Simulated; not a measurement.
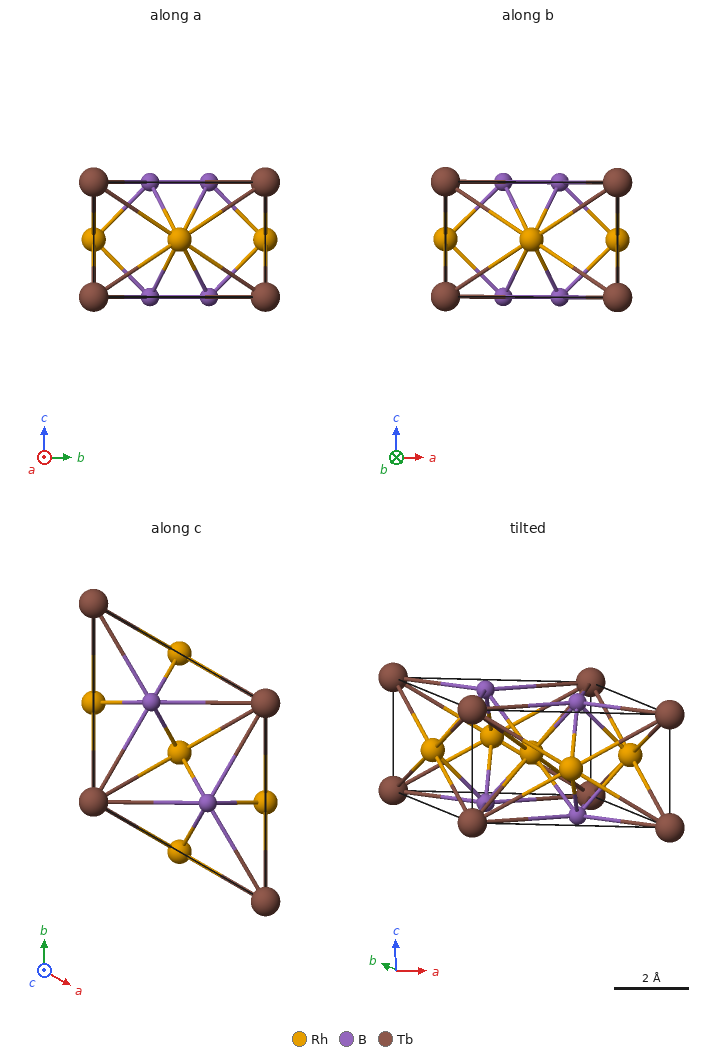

The figure gives a ball-and-stick picture of the atoms, viewed along the a axis, along the b axis, along the c axis and slightly off an axis. The edges of the unit cell are marked.

Lattice parameters: a = 5.390 Å, b = 5.376 Å, c = 3.115 Å, α = 89.82°, β = 90.35°, γ = 120.08°. Put a along x and b in the xy plane.

> Express the structure as a POSCAR file, with free fractional coordinates to two decimals.

```
Rh B Tb
1.0
     5.390    0.000    0.000
    -2.695    4.652    0.000
    -0.019    0.000    3.115
Rh B Tb
3 2 1
Direct
  0.00 0.50 0.50
  0.50 0.50 0.50
  0.50 0.00 0.50
  0.34 0.67 0.00
  0.66 0.33 0.00
  0.00 0.00 0.00
```

The model is a generated cell, made by putting these elements into a known structure type (the compound may or may not exist in this form); its atoms and cell weren't optimised. The program was used for an electronic-structure calculation on it.

The run behind this (6 atoms in its input) took 1.9 min on one thread (processor not recorded). The program was a development build.
